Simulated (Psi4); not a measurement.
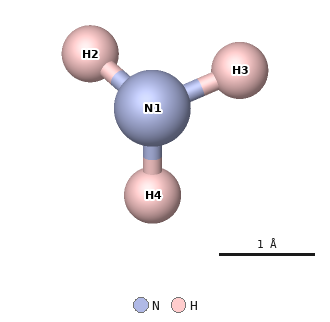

The input geometry (ball-and-stick view, seen at a tilt; atoms are numbered from 1 in the order of the input). Bond lengths as drawn: H–N 1.01 Å.

**Single-point calculation, with input and output: NH$_{3}$**

The run: single-point calculation of NH$_{3}$, SMILES N. Method and program: MP2/6-311+G**, RHF (Psi4 1.11).

The geometry comes from this level: PBE0-D4/def2-TZVP.

## Input (job.inp)
```
memory 1600 mb

molecule {
  N     -0.13211075     0.47142998     0.20962732
  H      0.92685397    -0.57035714     1.41574502
  H     -1.67709414    -0.57058391    -0.22470733
  H      0.88235092     0.66949217    -1.40066500
  units au
  symmetry c1
}

set globals {
  puream          true
  scf_type        df
  num_frozen_docc 1
  df_basis_scf    cc-pvqz-jkfit
}

E, wfn = energy("mp2/6-311+G**", return_wfn=True)
print_variables()
```

Run on 1 thread of Intel Xeon @ 2.70GHz, 189 GiB of memory available, shared host.

Run as:
```bash
psi4 -i job.inp -o job.out -n 1
```

## Log
```
Psi4 1.11 release

   => Loading Basis Set <=

    Name: 6-311+G**
    Role: ORBITAL
    Keyword: BASIS

         ---------------------------------------------------------
                                   SCF
                              RHF Reference
                        1 Threads,   1525 MiB Core
         ---------------------------------------------------------

  ==> Geometry <==

    Molecular point group: c1
    Full point group: C1

    Geometry (in Bohr), charge = 0, multiplicity = 1:

       Center              X                  Y                   Z               Mass
    ------------   -----------------  -----------------  -----------------  -----------------
         N           -0.031279273348     0.111619493519     0.049632525478    14.003074004430
         H            1.027685446652    -0.930167626481     1.255750225478     1.007825032230
         H           -1.576262663348    -0.930394396481    -0.384702124522     1.007825032230
         H            0.983182396652     0.309681683519    -1.560659794522     1.007825032230

  Running in c1 symmetry.

  Rotational constants: A =      9.98899  B =      9.98872  C =      6.30654 [cm^-1]
  Rotational constants: A = 299462.26805  B = 299454.39387  C = 189065.44386 [MHz]
  Nuclear repulsion =   11.949539017705407

  Charge       = 0
  Multiplicity = 1
  Electrons    = 10
  Nalpha       = 5
  Nbeta        = 5

  ==> Algorithm <==

  SCF Algorithm Type is DF.
  DIIS enabled.
  MOM disabled.
  Fractional occupation disabled.
  Guess Type is SAD.
  Energy threshold   = 1.00e-08
  Density threshold  = 1.00e-08
  Integral threshold = 1.00e-12

  ==> Primary Basis <==

  Basis Set: 6-311+G**
    Blend: 6-311+G**
    Number of shells: 22
    Number of basis functions: 40
    Number of Cartesian functions: 41
    Spherical Harmonics?: true
    Max angular momentum: 2

   => Loading Basis Set <=

    Name: CC-PVQZ-JKFIT
    Role: JKFIT
    Keyword: DF_BASIS_SCF

  ==> Integral Setup <==

  DFHelper Memory: AOs need 0.004 GiB; user supplied 1.118 GiB.
  SCF_SUBTYPE=INCORE selected. In-core MEM_DF algorithm will be used.
  Using in-core AOs.

  ==> MemDFJK: Density-Fitted J/K Matrices <==

    J tasked:                   Yes
    K tasked:                   Yes
    wK tasked:                   No
    Memory [MiB]:              1144
    Algorithm:                 Core
    Schwarz Cutoff:           1E-12
    Mask sparsity (%):       0.0000
    Fitting Condition:        1E-10

   => Auxiliary Basis Set <=

  Basis Set: CC-PVQZ-JKFIT
    Blend: CC-PVQZ-JKFIT
    Number of shells: 67
    Number of basis functions: 259
    Number of Cartesian functions: 340
    Spherical Harmonics?: true
    Max angular momentum: 5

  Minimum eigenvalue in the overlap matrix is 5.4490027126E-03.
  Reciprocal condition number of the overlap matrix is 8.9638147351E-04.
    Using symmetric orthogonalization.

  ==> Pre-Iterations <==

  SCF Guess: Superposition of Atomic Densities via on-the-fly atomic UHF (no occupation information).

   -------------------------
    Irrep   Nso     Nmo
   -------------------------
     A         40      40
   -------------------------
    Total      40      40
   -------------------------

  ==> Iterations <==

                           Total Energy        Delta E     RMS |[F,P]|

   @DF-RHF iter SAD:   -55.66568589745088   -5.56657e+01   0.00000e+00
   @DF-RHF iter   1:   -56.12255476734190   -4.56869e-01   1.12122e-02 ADIIS/DIIS
   @DF-RHF iter   2:   -56.18842880172525   -6.58740e-02   6.34002e-03 ADIIS/DIIS
   @DF-RHF iter   3:   -56.21360434447212   -2.51755e-02   6.71541e-04 ADIIS/DIIS
   @DF-RHF iter   4:   -56.21424124584638   -6.36901e-04   1.07991e-04 ADIIS/DIIS
   @DF-RHF iter   5:   -56.21425858829825   -1.73425e-05   1.96000e-05 DIIS
   @DF-RHF iter   6:   -56.21425948185598   -8.93558e-07   4.19465e-06 DIIS
   @DF-RHF iter   7:   -56.21425953256037   -5.07044e-08   8.50829e-07 DIIS
   @DF-RHF iter   8:   -56.21425953473948   -2.17911e-09   1.25727e-07 DIIS
   @DF-RHF iter   9:   -56.21425953479271   -5.32339e-11   3.79724e-08 DIIS
   @DF-RHF iter  10:   -56.21425953479699   -4.27747e-12   6.93631e-09 DIIS
  Energy and wave function converged.

  ==> Post-Iterations <==

    Orbital Energies [Eh]
    ---------------------

    Doubly Occupied:

       1A    -15.541692     2A     -1.143274     3A     -0.630821
       4A     -0.630816     5A     -0.427084

    Virtual:

       6A      0.099105     7A      0.160814     8A      0.160815
       9A      0.197169    10A      0.273276    11A      0.273277
      12A      0.315443    13A      0.652071    14A      0.652075
      15A      0.796757    16A      0.950683    17A      0.950685
      18A      0.987532    19A      1.156779    20A      1.352868
      21A      1.352880    22A      1.789890    23A      1.830180
      24A      1.941454    25A      1.941465    26A      2.224527
      27A      2.224536    28A      2.605278    29A      2.789871
      30A      2.789880    31A      2.953925    32A      2.994207
      33A      2.994212    34A      3.147679    35A      3.446625
      36A      3.446639    37A      4.511944    38A      5.215820
      39A      5.215839    40A     37.055420

    Final Occupation by Irrep:
              A
    DOCC [     5 ]
    NA   [     5 ]
    NB   [     5 ]

  @DF-RHF Final Energy:   -56.21425953479699

   => Energetics <=

    Nuclear Repulsion Energy =             11.9495390177054066
    One-Electron Energy =                 -99.5802229911517571
    Two-Electron Energy =                  31.4164244386493650
    Total Energy =                        -56.2142595347969873

Computation Completed

Properties will be evaluated at   0.000000,   0.000000,   0.000000 [a0]

Properties computed using the SCF density matrix

 Multipole Moments:

 ------------------------------------------------------------------------------------
     Multipole            Electronic (a.u.)      Nuclear  (a.u.)        Total (a.u.)
 ------------------------------------------------------------------------------------

 L = 1.  Multiply by 2.5417464519 to convert [e a0] to [Debye]
 Dipole X            :         -0.0389477            0.2156503            0.1767026
 Dipole Y            :          0.1389632           -0.7695439           -0.6305807
 Dipole Z            :          0.0617920           -0.3421840           -0.2803920
 Magnitude           :                                                    0.7123731

 ------------------------------------------------------------------------------------

	total time  =          1 seconds =       0.02 minutes

  //>>>>>>>>>>>>>>>>>>>>>>>>>>>>>>>>>>>//
  //               DFMP2               //
  //<<<<<<<<<<<<<<<<<<<<<<<<<<<<<<<<<<<//

   => Loading Basis Set <=

    Name: (6-311+G** AUX)
    Role: RIFIT
    Keyword: DF_BASIS_MP2

	 --------------------------------------------------------
	                          DF-MP2
	      2nd-Order Density-Fitted Moller-Plesset Theory
	              RMP2 Wavefunction,   1 Threads

	 --------------------------------------------------------

   => Auxiliary Basis Set <=

  Basis Set: (6-311+G** AUX)
    Blend: HEAVY-AUG-CC-PVTZ-RI
    Number of shells: 58
    Number of basis functions: 196
    Number of Cartesian functions: 241
    Spherical Harmonics?: true
    Max angular momentum: 4

	 --------------------------------------------------------
	                 NBF =    40, NAUX =   196
	 --------------------------------------------------------
	   CLASS    FOCC     OCC    AOCC    AVIR     VIR    FVIR
	   PAIRS       1       5       4      35      35       0
	 --------------------------------------------------------

	-----------------------------------------------------------
	 ==================> DF-MP2 Energies <====================
	-----------------------------------------------------------
	 Reference Energy          =     -56.2142595347969873 [Eh]
	 Singles Energy            =      -0.0000000000000000 [Eh]
	 Same-Spin Energy          =      -0.0461116831211709 [Eh]
	 Opposite-Spin Energy      =      -0.1549202860560349 [Eh]
	 Correlation Energy        =      -0.2010319691772059 [Eh]
	 Total Energy              =     -56.4152915039741956 [Eh]
	-----------------------------------------------------------
	 ================> DF-SCS-MP2 Energies <==================
	-----------------------------------------------------------
	 SCS Same-Spin Scale       =       0.3333333333333333 [-]
	 SCS Opposite-Spin Scale   =       1.2000000000000000 [-]
	 SCS Same-Spin Energy      =      -0.0153705610403903 [Eh]
	 SCS Opposite-Spin Energy  =      -0.1859043432672419 [Eh]
	 SCS Correlation Energy    =      -0.2012749043076322 [Eh]
	 SCS Total Energy          =     -56.4155344391046185 [Eh]
	-----------------------------------------------------------

	total time  =          0 seconds =       0.00 minutes

  Variable Map:
  ----------------------------------------------------------------------------
  "CURRENT CORRELATION ENERGY"           =>      -0.201031969177
  "CURRENT ENERGY"                       =>     -56.415291503974
  "CURRENT REFERENCE ENERGY"             =>     -56.214259534797
  "CUSTOM SCS-MP2 CORRELATION ENERGY"    =>      -0.201274904308
  "CUSTOM SCS-MP2 TOTAL ENERGY"          =>     -56.415534439105
  "DD SOLVATION ENERGY"                  =>       0.000000000000
  "HF KINETIC ENERGY"                    =>      56.147349632336
  "HF POTENTIAL ENERGY"                  =>    -112.361609167133
  "HF TOTAL ENERGY"                      =>     -56.214259534797
  "HF VIRIAL RATIO"                      =>       2.001191684076
  "MP2 CORRELATION ENERGY"               =>      -0.201031969177
  "MP2 DOUBLES ENERGY"                   =>      -0.201031969177
  "MP2 OPPOSITE-SPIN CORRELATION ENERGY" =>      -0.154920286056
  "MP2 SAME-SPIN CORRELATION ENERGY"     =>      -0.046111683121
  "MP2 SINGLES ENERGY"                   =>      -0.000000000000
  "MP2 TOTAL ENERGY"                     =>     -56.415291503974
  "NUCLEAR REPULSION ENERGY"             =>      11.949539017705
  "ONE-ELECTRON ENERGY"                  =>     -99.580222991152
  "PCM POLARIZATION ENERGY"              =>       0.000000000000
  "PE ENERGY"                            =>       0.000000000000
  "SCF ITERATION ENERGY"                 =>     -56.214259534797
  "SCF ITERATIONS"                       =>      10.000000000000
  "SCF TOTAL ENERGY"                     =>     -56.214259534797
  "SCS-MP2 CORRELATION ENERGY"           =>      -0.201274904308
  "SCS-MP2 TOTAL ENERGY"                 =>     -56.415534439105
  "TWO-ELECTRON ENERGY"                  =>      31.416424438649

  Array Variable Map:
  ----------------------------------------------------------------------------
  "CURRENT DIPOLE"                       =>       0.176702559724 ... -0.280391987983 1 by 3
  "SCF DIPOLE"                           =>       0.176702559724 ... -0.280391987983 1 by 3
  "SCF TOTAL ENERGIES"                   =>     -55.665685897451 ... -56.214259534797 1 by 11

    Psi4 run time: 0:00:01.32
```

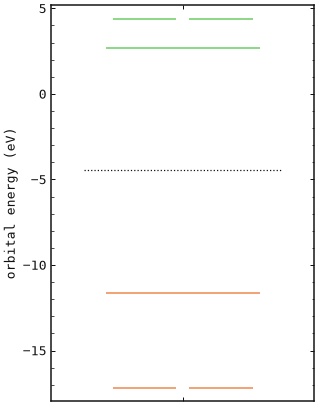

Orbital energies near the frontier (SCF reference); the dotted line parts filled from empty levels, and levels within 0.02 eV of each other stand side by side. Highest filled −11.62 eV, lowest empty 2.70 eV, 14.32 eV apart.

## Summary

| quantity | value |
| --- | --- |
| outcome | converged |
| total energy | −56.415292 hartree |
| SCF energy | −56.214260 hartree |
| MP2 energy | −56.415292 hartree |
| correlation energy | −0.201032 hartree |
| basis functions | 40 |
| HOMO of the SCF reference | −11.62 eV |
| LUMO of the SCF reference | 2.70 eV |
| wall time | 3.9 s |
| peak memory | 0.19 GiB |
